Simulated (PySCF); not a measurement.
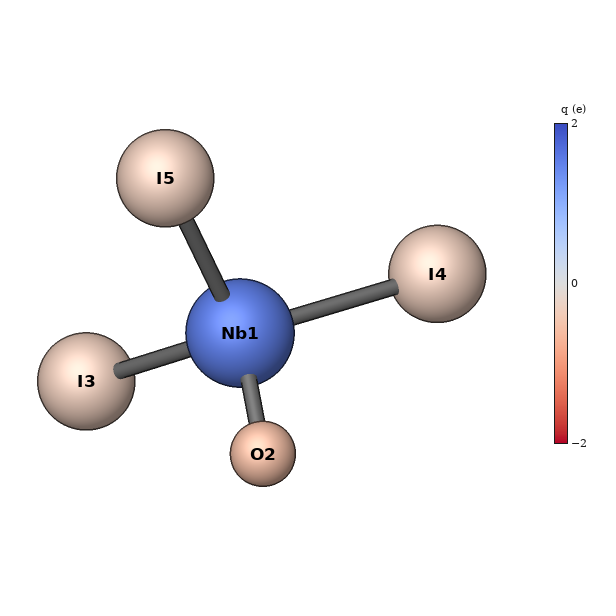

Atoms are coloured by their atomic polar tensor charges. The species is neutral and a spin singlet. The computed structure is the end point of a PBE/def2-SVP with core potentials optimisation. Properties computed with RKS-based PBE, Nb def2-SVP with ECP28, O def2-SVP, I def2-SVP with ECP28; scalar-relativistic core potentials; density fitting (PySCF 2.14.0).

Give the atomic polar tensor charges atom by atom.

```csv
atom,value (e)
Nb1,1.51
O2,−0.53
I3,−0.33
I4,−0.33
I5,−0.33
```

The search tried a few shapes and spins; others may lie lower.

Timing: the PySCF run behind this (5 atoms in its input) needed 60 s of wall time on 4 threads (processor not recorded).
